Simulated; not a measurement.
Geometry relaxation of CH6BCl

CH6BCl, computed with RKS revPBE-D4/def2-SVP.

The input holds or restrains some coordinates. It belongs to a series of runs on one base structure; here: pulled along the bonds that form and break, towards end A.

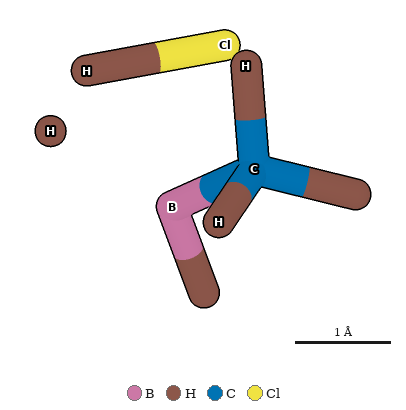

Figure 1. The structure as given in the input (stick view, seen at a tilt).

### The input
```yaml
crystal:
  periodic: [false, false, false]
  atoms:
    - { symbol: B, position_ang: [0.0, 0.0, 0.0] }
    - { symbol: H, position_ang: [0.0, 0.0, 1.54] }
    - { symbol: C, position_ang: [1.3856, 0.0, -0.8] }
    - { symbol: H, position_ang: [1.7152, -1.0462, -0.9702] }
    - { symbol: H, position_ang: [1.2491, 0.508, -1.7774] }
    - { symbol: H, position_ang: [2.1552, 0.5381, -0.2082] }
    - { symbol: H, position_ang: [-1.0305, 0.0, -0.595] }
    - { symbol: Cl, position_ang: [0.0968, 2.0475, 0.6811] }
    - { symbol: H, position_ang: [0.0414, 0.8758, 1.6586] }
basis:
  gaussian: { orbitals: def2-SVP }
hamiltonian:
  xc: revpbe
  dispersion: d4
relax:
  f_tol: 0.15
  max_steps: 25
  restrain:
    - { distance: [0, 7], at: 3.06, k: 30.0 }
    - { distance: [8, 1], at: 1.86, k: 30.0 }
    - { distance: [0, 1], at: 1.19, k: 30.0 }
    - { distance: [8, 7], at: 1.37, k: 30.0 }
```

Launch command:
```bash
dft run input.yaml --threads 1 --pin off --max-ram 2048MiB --backend cpu --events-out ev --progress --plain --runs-dir out
```

### Log
```
The last accepted step is kept in [file] (removed where the run ends without a failure and the disk answers)
Engine: dft, aarch64-unknown-linux-gnu
Functional definition: revPBE
  parameter kappa = 1.245
  parameter beta = 0.06672455060314922
  exchange = pbe_x(kappa = kappa, mu = beta*pi^2/3)
  correlation = pbe_c(beta = beta)
855 factors; their error is unknown
mean field evaluation 1: about -14317.0341 eV, gradient 5.0e1 eV
mean field evaluation 2: about -14305.0960 eV, gradient 7.6e1 eV
mean field evaluation 4: about -14323.5032 eV, gradient 6.7e0 eV
mean field evaluation 8: about -14323.6185 eV, gradient 1.4e-1 eV
mean field evaluation 16: about -14323.6186 eV, gradient 3.0e-5 eV
mean field -14323.61858981 eV, -526.3832742783 hartree, gradient 3.0e-5 eV, S^2 0.000000; 0 other end points of the search recorded, 0 dependent functions left out
the calculation of the forces begins
reference -14323.61862779 eV, -526.3832756740 hartree; 17, 17 occupied and 59, 59 virtual orbitals, 855 factors
relax step   1: F+E_penalty+E_count = -14324.10643628 eV  Δ(F+E_penalty+E_count) = +0.000e0 eV  max|allowed force component| = 3.732e0 eV/Å  E_restraint = 28.62359961 eV  max|allowed force component, restraints' pulls added| = 3.382e1 eV/Å  Δτ_max = 0.0000 Å  (26 SCF iters, accepted)
  distance B 0 - Cl 7 = 2.1600 Å
  distance H 8 - H 1 = 0.8848 Å
  distance B 0 - H 1 = 1.5400 Å
  distance H 8 - Cl 7 = 1.5269 Å
these checks for a lower state are left out or cut short: starts, cluster_reference, orbital_swaps, neighbouring_geometries, increment
855 factors; their error is unknown
mean field -14324.24075289 eV, -526.4061383495 hartree, gradient 2.2e-5 eV, S^2 0.000000; 0 other end points of the search recorded, 0 dependent functions left out
the calculation of the forces begins
reference -14324.24079151 eV, -526.4061397687 hartree; 17, 17 occupied and 59, 59 virtual orbitals, 855 factors
relax step   2: F+E_penalty+E_count = -14324.71252654 eV  Δ(F+E_penalty+E_count) = -6.061e-1 eV  max|allowed force component| = 1.755e0 eV/Å  E_restraint = 12.77143391 eV  max|allowed force component, restraints' pulls added| = 2.229e1 eV/Å  Δτ_max = 0.1949 Å  (32 SCF iters, accepted)
  distance B 0 - Cl 7 = 2.4397 Å
  distance H 8 - H 1 = 1.2301 Å
  distance B 0 - H 1 = 1.4310 Å
  distance H 8 - Cl 7 = 1.4784 Å
these checks for a lower state are left out or cut short: starts, cluster_reference, orbital_swaps, neighbouring_geometries, increment
855 factors; their error is unknown
mean field evaluation 32: about -14324.5924 eV, gradient 2.1e-5 eV
mean field -14324.59243982 eV, -526.4190626060 hartree, gradient 2.1e-5 eV, S^2 0.000000; 0 other end points of the search recorded, 0 dependent functions left out
the calculation of the forces begins
reference -14324.59247872 eV, -526.4190640355 hartree; 17, 17 occupied and 59, 59 virtual orbitals, 855 factors
relax step   3: F+E_penalty+E_count = -14325.02620144 eV  Δ(F+E_penalty+E_count) = -3.137e-1 eV  max|allowed force component| = 2.524e0 eV/Å  E_restraint = 2.77557028 eV  max|allowed force component, restraints' pulls added| = 9.618e0 eV/Å  Δτ_max = 0.1956 Å  (32 SCF iters, accepted)
  distance B 0 - Cl 7 = 2.7377 Å
  distance H 8 - H 1 = 1.5930 Å
  distance B 0 - H 1 = 1.2874 Å
  distance H 8 - Cl 7 = 1.3895 Å
these checks for a lower state are left out or cut short: starts, cluster_reference, orbital_swaps, neighbouring_geometries, increment
855 factors; their error is unknown
mean field -14324.83607949 eV, -526.4280161987 hartree, gradient 1.0e-5 eV, S^2 0.000000; 0 other end points of the search recorded, 0 dependent functions left out
the calculation of the forces begins
reference -14324.83611836 eV, -526.4280176270 hartree; 17, 17 occupied and 59, 59 virtual orbitals, 855 factors
relax step   4: F+E_penalty+E_count = -14325.24315967 eV  Δ(F+E_penalty+E_count) = -2.170e-1 eV  max|allowed force component| = 2.019e0 eV/Å  E_restraint = 0.13068219 eV  max|allowed force component, restraints' pulls added| = 2.458e0 eV/Å  Δτ_max = 0.1943 Å  (27 SCF iters, accepted)
  distance B 0 - Cl 7 = 2.9711 Å
  distance H 8 - H 1 = 1.8503 Å
  distance B 0 - H 1 = 1.1972 Å
  distance H 8 - Cl 7 = 1.3441 Å
these checks for a lower state are left out or cut short: starts, cluster_reference, orbital_swaps, neighbouring_geometries, increment
855 factors; their error is unknown
mean field -14325.02659874 eV, -526.4350176520 hartree, gradient 1.6e-5 eV, S^2 0.000000; 0 other end points of the search recorded, 0 dependent functions left out
the calculation of the forces begins
reference -14325.02663797 eV, -526.4350190937 hartree; 17, 17 occupied and 59, 59 virtual orbitals, 855 factors
relax step   5: F+E_penalty+E_count = -14325.42750786 eV  Δ(F+E_penalty+E_count) = -1.843e-1 eV  max|allowed force component| = 1.167e0 eV/Å  E_restraint = 0.07267435 eV  max|allowed force component, restraints' pulls added| = 1.247e0 eV/Å  Δτ_max = 0.1997 Å  (27 SCF iters, accepted)
  distance B 0 - Cl 7 = 2.9933 Å
  distance H 8 - H 1 = 1.8586 Å
  distance B 0 - H 1 = 1.2067 Å
  distance H 8 - Cl 7 = 1.3590 Å
these checks for a lower state are left out or cut short: starts, cluster_reference, orbital_swaps, neighbouring_geometries, increment
855 factors; their error is unknown
mean field -14325.10585462 eV, -526.4379302516 hartree, gradient 2.2e-5 eV, S^2 0.000000; 0 other end points of the search recorded, 0 dependent functions left out
the calculation of the forces begins
reference -14325.10589478 eV, -526.4379317277 hartree; 17, 17 occupied and 59, 59 virtual orbitals, 855 factors
relax step   6: F+E_penalty+E_count = -14325.48781351 eV  Δ(F+E_penalty+E_count) = -6.031e-2 eV  max|allowed force component| = 1.070e0 eV/Å  E_restraint = 0.01350087 eV  max|allowed force component, restraints' pulls added| = 6.073e-1 eV/Å  Δτ_max = 0.1946 Å  (27 SCF iters, accepted)
  distance B 0 - Cl 7 = 3.0642 Å
  distance H 8 - H 1 = 1.8718 Å
  distance B 0 - H 1 = 1.2075 Å
  distance H 8 - Cl 7 = 1.3491 Å
these checks for a lower state are left out or cut short: starts, cluster_reference, orbital_swaps, neighbouring_geometries, increment
855 factors; their error is unknown
mean field -14325.11558975 eV, -526.4382880112 hartree, gradient 1.0e-5 eV, S^2 0.000000; 0 other end points of the search recorded, 0 dependent functions left out
the calculation of the forces begins
reference -14325.11562992 eV, -526.4382894875 hartree; 17, 17 occupied and 59, 59 virtual orbitals, 855 factors
relax step   7: F+E_penalty+E_count = -14325.50011322 eV  Δ(F+E_penalty+E_count) = -1.230e-2 eV  max|allowed force component| = 7.899e-1 eV/Å  E_restraint = 0.02018897 eV  max|allowed force component, restraints' pulls added| = 2.134e-1 eV/Å  Δτ_max = 0.1690 Å  (26 SCF iters, accepted)
  distance B 0 - Cl 7 = 3.0584 Å
  distance H 8 - H 1 = 1.8587 Å
  distance B 0 - H 1 = 1.2077 Å
  distance H 8 - Cl 7 = 1.3379 Å
these checks for a lower state are left out or cut short: starts, cluster_reference, orbital_swaps, neighbouring_geometries, increment
855 factors; their error is unknown
mean field evaluation 64: about -14325.1237 eV, gradient 6.9e-5 eV
mean field -14325.12367625 eV, -526.4385851845 hartree, gradient 2.3e-5 eV, S^2 0.000000; 0 other end points of the search recorded, 0 dependent functions left out
the calculation of the forces begins
reference -14325.12371650 eV, -526.4385866637 hartree; 17, 17 occupied and 59, 59 virtual orbitals, 855 factors
relax step   8: F+E_penalty+E_count = -14325.50481869 eV  Δ(F+E_penalty+E_count) = -4.705e-3 eV  max|allowed force component| = 8.739e-1 eV/Å  E_restraint = 0.01728092 eV  max|allowed force component, restraints' pulls added| = 4.659e-2 eV/Å  Δτ_max = 0.1029 Å  (27 SCF iters, accepted)
```

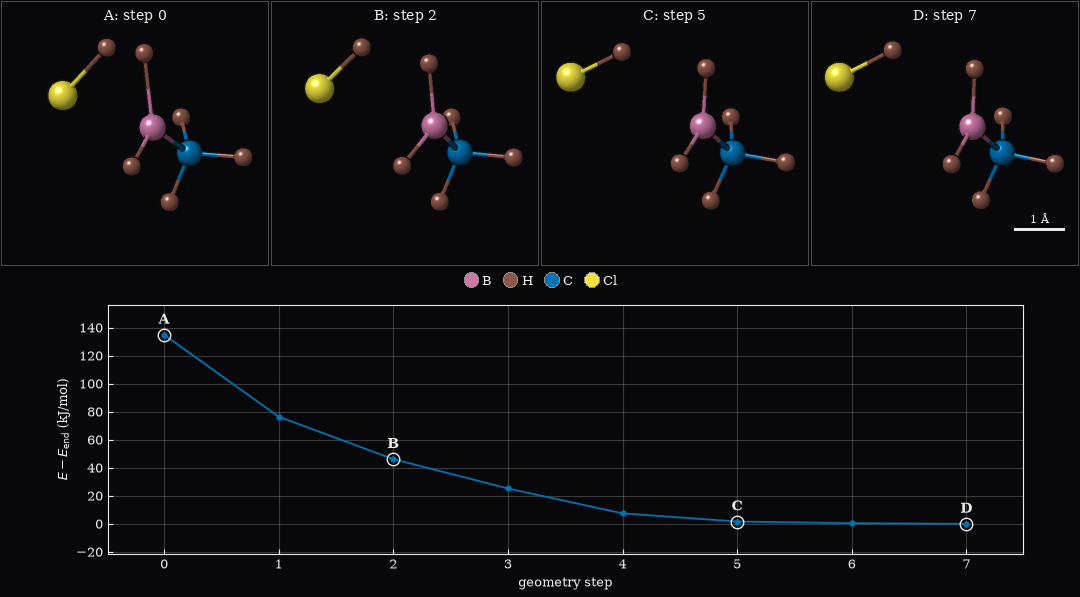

Figure 2. Frames of the restrained relaxation (ball-and-stick view, seen at a tilt) above the curves, on which the letters mark them (the first geometry is step 0 here and step 1 in the log).

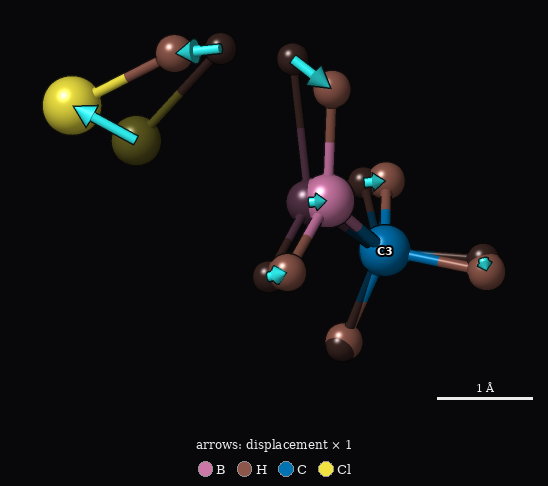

Figure 3. Start (faint) and end (solid) with the displacements as teal arrows, at true length (ball-and-stick view, seen at a tilt). The two geometries are laid on each other by the best rigid fit. The energy falls by 134.9 kJ/mol in 7 geometry steps. The largest force component goes from 3.7 to 0.87 eV/Å. The atom that moves furthest after the best rigid fit is Cl8 (0.77 Å). By element the largest moves are Cl 0.77 Å, H 0.54 Å, B 0.20 Å, C 0.06 Å. Among the contacts that change: B1–H2 1.540 → 1.207 Å, Cl8–H9 1.527 → 1.341 Å, B1–C3 1.600 → 1.562 Å, B1–H7 1.190 → 1.217 Å. Among the angles that change: B1–C3–H6 109.5° → 115.1°, B1–C3–H4 109.5° → 104.5°, B1–C3–H5 109.5° → 114.1°. (Atoms are counted from 1 in the order of the input.)

```
  distance B 0 - Cl 7 = 3.0574 Å
  distance H 8 - H 1 = 1.8591 Å
  distance B 0 - H 1 = 1.2069 Å
  distance H 8 - Cl 7 = 1.3407 Å
855 factors; their error is unknown
mean field -14325.12367625 eV, -526.4385851845 hartree, gradient 2.3e-5 eV, S^2 0.000000; 1 other end points of the search recorded, 0 dependent functions left out
the calculation of the forces begins
reference -14325.12371650 eV, -526.4385866637 hartree; 17, 17 occupied and 59, 59 virtual orbitals, 855 factors
Total energy: -14325.50485894 eV, -526.4525933903 hartree
Atom 0 at     0.056298    -0.186355     0.002986 Å, force    -0.013088     0.171577    -0.517525 eV/Å
Atom 1 at     0.065430    -0.381451     1.193940 Å, force     0.016905    -0.057278     0.512938 eV/Å
Atom 2 at     1.393629    -0.066389    -0.795917 Å, force    -0.007550     0.017131     0.017565 eV/Å
Atom 3 at     1.638810    -1.118359    -1.089904 Å, force    -0.001768    -0.023123     0.011818 eV/Å
Atom 4 at     1.304502     0.495403    -1.746665 Å, force     0.001731     0.007837    -0.006799 eV/Å
Atom 5 at     2.258539     0.304097    -0.211686 Å, force     0.014728    -0.008413    -0.006742 eV/Å
Atom 6 at    -1.026392    -0.211582    -0.552505 Å, force    -0.006301    -0.013362     0.009921 eV/Å
Atom 7 at    -0.093181     2.660680     1.107379 Å, force     0.074246    -0.873859     0.313395 eV/Å
Atom 8 at     0.015166     1.427156     1.621271 Å, force    -0.078902     0.779490    -0.334572 eV/Å
Dipole moment:     0.160325    -0.205032     0.019605 e Å
```

### Trajectory as extended XYZ (Å, eV, eV/Å), 8 frames, from step=1 to step=8
```
9
Properties=species:S:1:pos:R:3:forces:R:3 step=1 energy=-14324.10644
B     0.0000    0.0000    0.0000    1.2319   2.1477   0.5747
H     0.0000    0.0000    1.5400   -0.1710  -3.7321  -1.0130
C     1.3856    0.0000   -0.8000   -0.1329  -0.9996   1.2116
H     1.7152   -1.0462   -0.9702    0.2305  -0.0132  -0.2411
H     1.2491    0.5080   -1.7774   -0.1612   0.0112   0.0796
H     2.1552    0.5381   -0.2082    0.1192  -0.1781  -0.2310
H    -1.0305    0.0000   -0.5950   -0.8858  -0.6838   0.4841
Cl    0.0968    2.0475    0.6811   -0.2966   2.1981  -0.3003
H     0.0414    0.8758    1.6586    0.0660   1.2498  -0.5647
9
Properties=species:S:1:pos:R:3:forces:R:3 step=2 energy=-14324.71253
B     0.0018   -0.1238    0.0175    0.8972   1.7548   0.8795
H    -0.0079   -0.1715    1.4477   -0.0327  -1.0802  -1.5538
C     1.3836   -0.0100   -0.7910   -0.5041  -0.3773   0.6663
H     1.7197   -1.0476   -0.9736    0.3627  -0.1930  -0.2225
H     1.2463    0.5066   -1.7730   -0.0999  -0.2091   0.2947
H     2.1556    0.5358   -0.2093    0.0527  -0.2501  -0.0894
H    -1.0361   -0.0090   -0.5880   -0.4721  -0.5737   0.3979
Cl    0.1005    2.2031    0.7439   -0.2589  -0.1953   1.1464
H     0.0492    1.0397    1.6546    0.0551   1.1239  -1.5191
9
Properties=species:S:1:pos:R:3:forces:R:3 step=3 energy=-14325.02620
B     0.0037   -0.2797    0.0348    0.5097   2.5241  -0.0664
H    -0.0133   -0.3208    1.3214    0.0195  -0.8499  -1.0110
C     1.3742   -0.0154   -0.7840   -0.6990  -0.5015   0.4756
H     1.7260   -1.0490   -0.9769    0.5013  -0.1979  -0.2618
H     1.2445    0.5022   -1.7684   -0.1698  -0.2950   0.3620
H     2.1538    0.5308   -0.2090   -0.0694  -0.3121   0.0314
H    -1.0368   -0.0170   -0.5819    0.0325  -0.8751   0.4253
Cl    0.1025    2.3391    0.8266   -0.1890  -0.8318   1.2062
H     0.0581    1.2328    1.6662    0.0641   1.3392  -1.1612
9
Properties=species:S:1:pos:R:3:forces:R:3 step=4 energy=-14325.24316
B    -0.0095   -0.3224    0.0006    1.6242   2.0185  -0.5061
H    -0.0109   -0.4095    1.1946   -0.0157  -0.7183   0.6254
C     1.3610   -0.0423   -0.7831   -0.4931  -0.4006   0.2309
H     1.7534   -1.0652   -0.9887    0.3160  -0.0619  -0.1668
H     1.2340    0.4784   -1.7595   -0.0970  -0.2196   0.1510
H     2.1392    0.5063   -0.2050   -0.1580  -0.2842   0.0759
H    -1.0125   -0.0871   -0.5634   -1.1125  -0.4922  -0.4511
Cl    0.0954    2.4926    0.9456   -0.0971  -0.7152   0.6755
H     0.0627    1.3724    1.6877    0.0331   0.8733  -0.6346
9
Properties=species:S:1:pos:R:3:forces:R:3 step=5 energy=-14325.42751
B     0.0161   -0.2533    0.0414    0.8655   0.7555  -0.6275
H     0.0238   -0.4912    1.2243    0.0128  -0.1479   0.4941
C     1.3674   -0.0371   -0.7598   -0.2213  -0.0594   0.2147
H     1.6996   -1.0639   -1.0637    0.0615   0.1081  -0.0312
H     1.2360    0.5631   -1.6876   -0.0123  -0.1881   0.0841
H     2.1924    0.4145   -0.1612   -0.1355  -0.2216  -0.0518
H    -1.0359   -0.1524   -0.5146   -0.5264  -0.2025  -0.1897
Cl    0.0864    2.5956    0.9574   -0.1145  -1.1672   0.5258
H     0.0270    1.3479    1.4928    0.0703   1.1232  -0.4184
9
Properties=species:S:1:pos:R:3:forces:R:3 step=6 energy=-14325.48781
B     0.0517   -0.2023    0.0153    0.2617   0.3134  -0.6742
H     0.0730   -0.4166    1.2035   -0.0075  -0.0670   0.4856
C     1.3920   -0.0737   -0.7999   -0.1400   0.0871   0.1329
H     1.6778   -1.1204   -1.0747   -0.0014   0.0218  -0.0077
H     1.2806    0.4885   -1.7508    0.0013  -0.0905   0.0304
H     2.2434    0.3450   -0.2231   -0.0391  -0.0853  -0.0057
H    -1.0276   -0.1682   -0.5414   -0.0740  -0.0745   0.0361
Cl   -0.0270    2.6622    1.1008   -0.0336  -1.0701   0.3754
H    -0.0510    1.4087    1.5992    0.0328   0.9650  -0.3727
9
Properties=species:S:1:pos:R:3:forces:R:3 step=7 energy=-14325.50011
B     0.0324   -0.2103   -0.0066   -0.0191   0.1125  -0.2947
H     0.0187   -0.3692    1.1905    0.0298  -0.0651   0.5052
C     1.3809   -0.0514   -0.7738   -0.0190  -0.1020  -0.0086
H     1.6437   -1.0816   -1.1196   -0.0467  -0.0625  -0.0291
H     1.2965    0.5545   -1.6927    0.0081   0.0743  -0.1431
H     2.2375    0.2901   -0.1684    0.0842   0.0927   0.0843
H    -1.0435   -0.3033   -0.5636   -0.0098   0.0236  -0.0887
Cl   -0.0682    2.6531    1.0633    0.1132  -0.7899   0.3130
H     0.1148    1.4413    1.6000   -0.1407   0.7164  -0.3382
9
Properties=species:S:1:pos:R:3:forces:R:3 step=8 energy=-14325.50482
B     0.0563   -0.1864    0.0030   -0.0131   0.1716  -0.5175
H     0.0654   -0.3815    1.1939    0.0169  -0.0573   0.5129
C     1.3936   -0.0664   -0.7959   -0.0076   0.0171   0.0176
H     1.6388   -1.1184   -1.0899   -0.0018  -0.0231   0.0118
H     1.3045    0.4954   -1.7467    0.0017   0.0078  -0.0068
H     2.2585    0.3041   -0.2117    0.0147  -0.0084  -0.0067
H    -1.0264   -0.2116   -0.5525   -0.0063  -0.0134   0.0099
Cl   -0.0932    2.6607    1.1074    0.0742  -0.8739   0.3134
H     0.0152    1.4272    1.6213   -0.0789   0.7795  -0.3346
```

### Results in brief

| quantity | value |
| --- | --- |
| outcome | converged under the restraints of the input |
| total energy | −14325.5049 eV |
| mean-field energy | −14325.1237 eV |
| largest force (length of the vector) at the end, held atoms and coordinates included | 0.931 eV/Å |
| hardware | 1 thread of Arm Neoverse V1, 24 GiB of memory available, shared host |
| wall time | 17 s |
| peak memory | 0.13 GiB |
